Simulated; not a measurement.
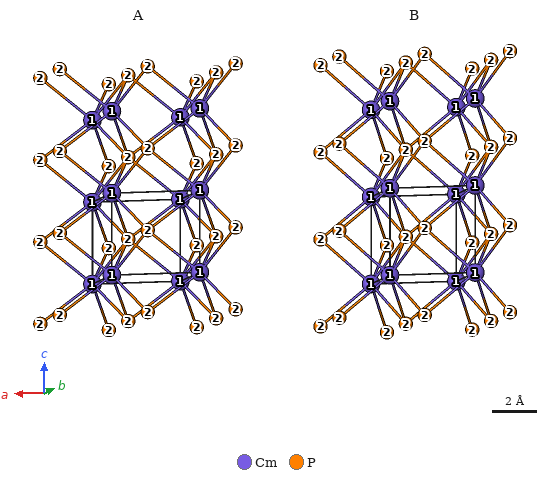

Two geometries of solid CmP (built on the WC type) (coarse preliminary run), drawn at one scale. One is the start of a relaxation, the other its converged end. Style: ball-and-stick. Shown: the cell of the calculation, repeated 1 × 1 × 2 with one cell outlined, from a free direction.

Method: DFT PBE+U, scalar-relativistic, plane waves, PAW. (plane-wave cutoff 420 eV; k-point mesh 6 × 6 × 6; occupations gaussian; smearing width 0.05 eV; U Cm 4.0 eV; collinear spin; cell relaxed at fixed volume; force threshold 0.04 eV/Å; at most 40 steps)

**Which of the two is the end point?**

Structure A is the relaxed one. No atom moves by more than 0.005 Å relative to the cell. The drawn cell changes at constant volume: a = b 4.137 → 4.263 Å (+3.1 %), c 4.037 → 3.801 Å (−5.9 %). Near-neighbour distances that change, for instance: Cm1–P2 3.127 → 3.110 Å. Bond angles that change, for instance: Cm1–P2–Cm1 80.4° → 75.3°, P2–Cm1–P2 80.4° → 75.3°, P2–Cm1–P2 82.8° → 86.6°. The space group stays P-6m2 (No. 187). The energy falls by 0.120 eV per cell of the calculation in 2 accepted moves (3 points after the start). All forces vanish by symmetry, so only the cell relaxes. Pressure: −9.60 GPa at the start and −8.99 GPa at the end. The SCF was repeated once at an unchanged geometry on a basis and grid sized afresh for the cell, which shifted the energy by 0.1 meV per cell of the calculation at most. The run may lie on a higher electronic state than the lowest, so the end point isn't shown to be the ground-state structure. The run took 17 s on 2 threads of Intel(R) Xeon(R) Platinum 8488C (Sapphire Rapids), on a shared host, peak memory 0.54 GiB.
